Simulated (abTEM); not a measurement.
# KI: tilting the beam through the 1 −1 1 reflection

KI in the cubic space group Fm3̄m; a = 7.164 Å. A beam of 200 keV electrons is tilted in steps through the Bragg condition of 1 −1 1 (1.0 on the axis, a tilt of 3.03 mrad), in a multislice simulation (abTEM) with the atoms at rest. It is also turned 37 mrad off the zone axis [110], so that at the Bragg condition 61 % or more of the intensity stays in the row of reflections through the direct beam and 1 −1 1.

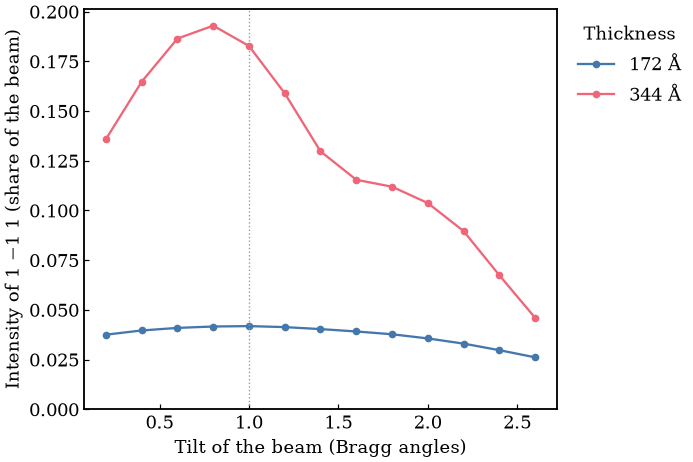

Behind 172 Å the curve is a single broad hump of 4.2 %. Behind 344 Å the highest value shown is 19 %, at 0.8 Bragg angles. With only the direct and one diffracted beam the curve would be the same on both sides of 1.0. Here it is 16.5 % at 0.4 and 11.5 % at 1.6, so other beams take part. The potential includes the change by bonding. With free atoms alone the curve for 344 Å would differ by up to 13 % of its highest value; such differences let electron diffraction measure bonding.

Measured cost: 2.9 min on 1 thread of Intel Xeon at 2.80GHz (Skylake/Cascade Lake), shared host (abTEM, rocking curves, KI).
